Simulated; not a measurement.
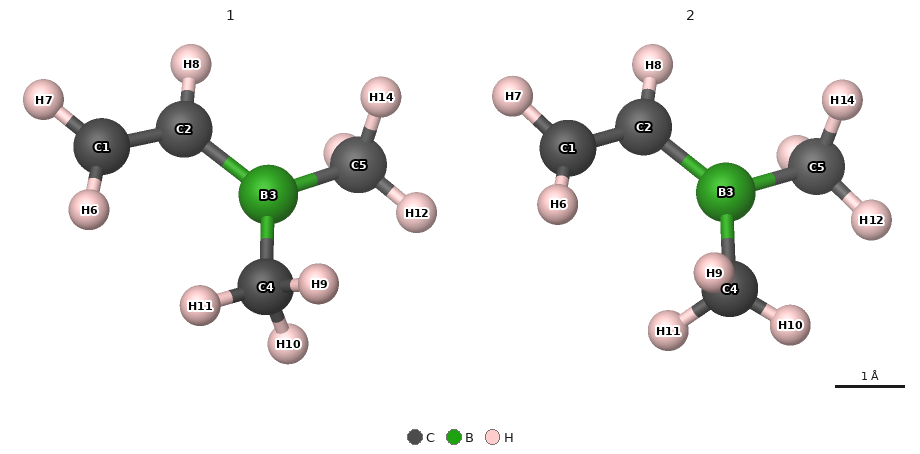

Two geometries of C$_{4}$H$_{9}$B (coarse preliminary run), drawn at one scale. One is the start of a relaxation, the other its converged end. The picture is a ball-and-stick view, seen at a tilt.

These are results of RKS PBE-D4/def2-SVP, not measurements. Set-up: force threshold 0.03 eV/Å; at most 200 steps.

Question: Which geometry has the lower energy?

Answer: Structure 1 is the relaxed one. The start comes from a force field. The largest move after the best rigid fit is that of an H atom, 1.00 Å. By element the largest moves are H 1.00 Å, C 0.16 Å, B 0.07 Å. Some distances before and after: C–H 1.041 → 1.114 Å, C–H 1.177 → 1.115 Å, B–C 1.632 → 1.577 Å, C–H 1.149 → 1.108 Å. Bond angles that change, for instance: B–C–H 106.5° → 117.0°, C–C–H 123.9° → 116.6°, C–C–H 115.8° → 122.9°. Among other motions, groups turn about B–C by about 55°. The energy falls by 53.2 kJ/mol in 18 accepted moves (22 points after the start). The largest force component goes from 4.7 to 0.025 eV/Å. The line search rejected the trial steps at points 9, 15, 18, 20 of the run, counted from 0. The forces were under the threshold at step 5 (counted from 0), but the run went on from there. Cost: 26 s on 4 threads of Arm Neoverse V2 (shared host).
